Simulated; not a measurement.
**H2OZn···HF···NH3: density, localisation and related maps**

The calculation's input:

```
crystal:
  periodic: [false, false, false]
  atoms:
    - { symbol: Zn, position_ang: [0.4917, 1.0842, 1.2294] }
    - { symbol: H, position_ang: [0.5909, 1.2024, -0.7799] }
    - { symbol: O, position_ang: [0.6714, 1.1905, 2.9564] }
    - { symbol: H, position_ang: [-0.5255, -0.9495, -0.3436] }
    - { symbol: F, position_ang: [-0.4809, -0.7695, 0.8472] }
    - { symbol: H, position_ang: [0.2378, 0.4595, -1.323] }
    - { symbol: "N", position_ang: [-0.3493, -0.7017, -1.6444] }
    - { symbol: H, position_ang: [0.2881, 0.3991, 3.3353] }
    - { symbol: H, position_ang: [-1.1998, -0.5729, -2.1695] }
    - { symbol: H, position_ang: [0.2755, -1.3421, -2.108] }
magnetization:
  spin_polarized: true
basis:
  gaussian: { orbitals: def2-SVP }
hamiltonian:
  xc: pbe0
  dispersion: d4
relax:
  f_tol: 0.15
  max_steps: 25
  restrain:
    - { distance: [0, 4], at: 3.09, k: 30.0 }
    - { distance: [3, 6], at: 2.32, k: 30.0 }
    - { distance: [5, 1], at: 1.92, k: 30.0 }
    - { distance: [0, 1], at: 1.53, k: 30.0 }
    - { distance: [3, 4], at: 0.88, k: 30.0 }
    - { distance: [5, 6], at: 1.02, k: 30.0 }
output:
  orbitals: {}
```

Launched as:

```sh
dft run input.yaml --threads 4 --pin off --max-ram 5120MiB --backend cpu --events-out ev --progress --plain --runs-dir out
```

The fields are those of the run's last geometry, not of the input's.

Not at a stationary point (largest force 1.2 eV/Å).

Level of theory: UKS PBE0-D4/def2-SVP.

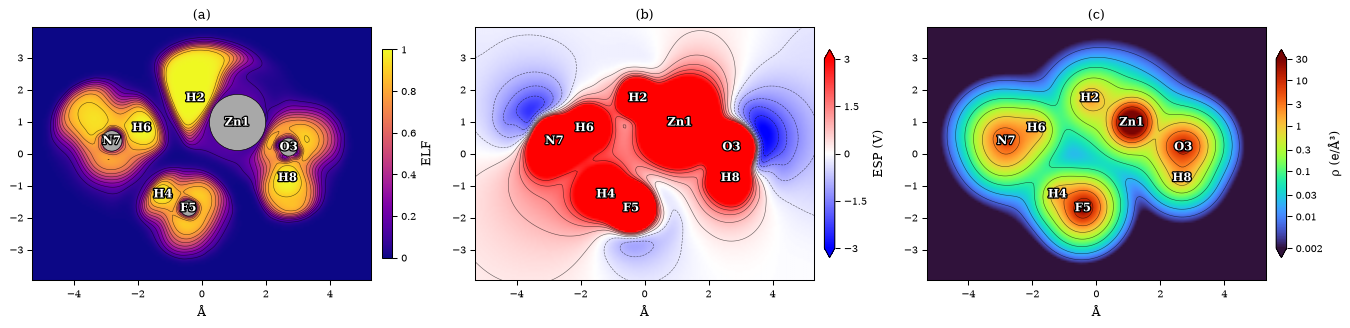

Figure 1. (a) electron localisation function; (b) molecular electrostatic potential; (c) electron density on the plane of atoms Zn1, O3 and H8. Grey discs cover the atomic cores in the ELF map.

### What do the fields say about this system?

- The section cuts through Zn, H, O, F and N sites.
- Zn1···F5 (3.08 Å): the density falls to about 0.04 e/Å³ on the way; the ELF dips to about 0 between them.
- Zn–O (1.77 Å): ρ is about 0.86 e/Å³ halfway; the ELF peaks at about 0.85 in the valence shell of O, 0.6 Å from its nucleus, and is about 0.20 at the midpoint.
- F–H (0.91 Å): ρ is about 4.8 e/Å³ halfway; the ELF climbs to about 1 towards the hydrogen, as it does in any bond to H; an ordinary covalent bond to hydrogen.
- O–H (0.96 Å): the density is about 3.6 e/Å³ at the midpoint; the ELF climbs to about 1 towards the hydrogen (a covalent bond by its length).
- N–H (1.02 Å): ρ at the midpoint is about 2.8 e/Å³; the ELF climbs to about 1 towards the hydrogen (a covalent bond by its length).
- The ELF also peaks beside F5, O3 and N7, away from the bonds: lone-pair regions.
- Outside the dense part of the complex the potential is most negative (−3.1 V) near O3.

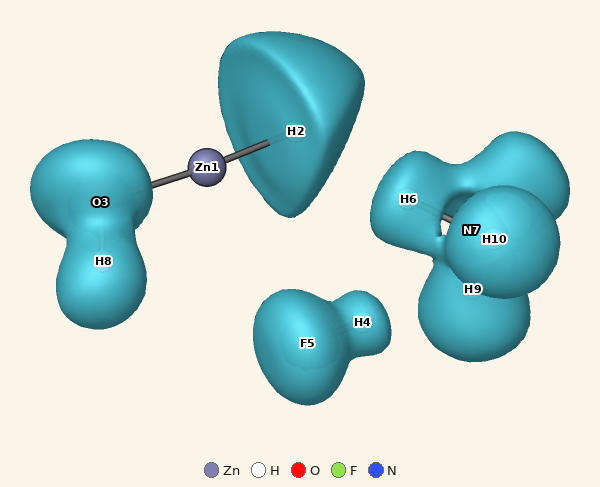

Figure 2. Isosurface of the ELF at 0.75 (cyan), seen at a tilt. Only the valence region is drawn (cores and ρ < 0.01 e/Å³ removed).

### Describe the localisation domains.

At this value the surface marks out one region around a hydrogen nucleus, one joined region spread over several atoms (F, H), in which their bonds and any lone pairs are merged, one joined region spread over several atoms (H, N), in which their bonds and any lone pairs are merged and one joined region spread over several atoms (H, O), in which their bonds and any lone pairs are merged.

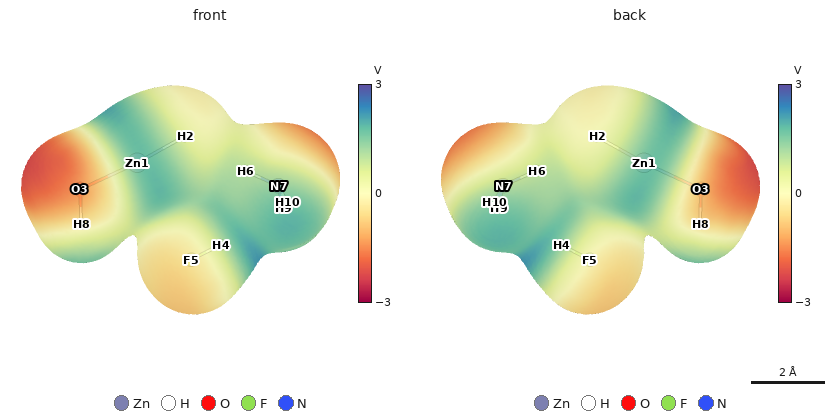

Figure 3. The electrostatic potential painted on the density surface at 0.002 e/bohr³, seen from the front and from behind; the colour scale runs from red (negative) to blue (positive).

### Which sites attract a positive test charge, and which a negative one?

A positive charge is drawn to the negative regions and a negative charge to the positive ones. The most negative region (about −2.2 V) lies over O3, the most positive (about +2.2 V) over H4. O3 is a likely acceptor of a hydrogen bond.

Time and hardware: the PBE0-D4/def2-SVP relaxation behind this (10 atoms in its input) took 27 s (wall time) on 4 threads of Arm Neoverse N1, with a peak memory of 0.33 GiB. The host was shared with other jobs. The program was a development build.
